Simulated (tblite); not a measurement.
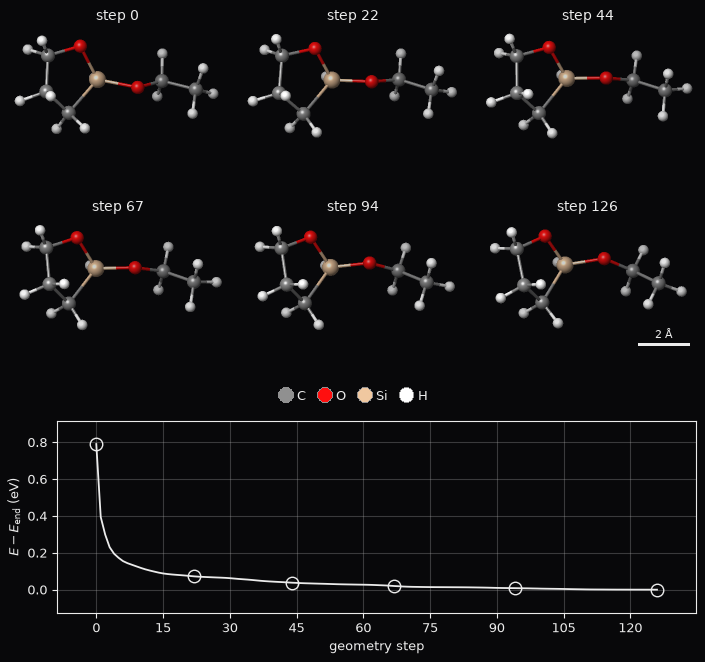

Frames of a relaxation of C5H12O2Si, marked on the history of the run. The picture is a ball-and-stick view, seen at a tilt.

These are results of tblite 0.8.0, GFN2-xTB geometry optimisation, gas phase, not measurements. 

What happens along the run?

Answer. The energy falls by 0.790 eV in 126 geometry steps. An O atom moves most after the best rigid fit: 0.90 Å. By element the largest moves are O 0.90 Å, H 0.81 Å, C 0.41 Å, Si 0.35 Å. Near-neighbour distances that change, for instance: O–Si 1.696 → 1.610 Å, C–C 1.478 → 1.529 Å, C–H 1.133 → 1.088 Å, C–Si 1.882 → 1.910 Å. Bond angles that change, for instance: C–O–Si 114.7° → 128.9°, Si–C–H 105.8° → 116.7°, O–Si–C 109.4° → 119.4°. Among other motions, torsion angles change about O–Si by about 55°, C–O by about 45°, C–C by about 25°. From step 0 to 22: an O atom moves most (0.27 Å), energy −0.718 eV. From step 22 to 44: H atoms move most (0.31 Å), energy −0.034 eV. From step 44 to 67: H atoms move most (0.25 Å), energy −0.018 eV. From step 67 to 94: an H atom moves most (0.27 Å), energy −0.011 eV. From step 94 to 126: an H atom moves most (0.29 Å), energy −0.008 eV.

Cost: the GFN2-xTB geometry optimisation behind this (20 atoms in its input) needed 0.96 s on one thread of Arm Neoverse V1, with a peak memory of 0.18 GiB. The host was shared, so the time is rough.
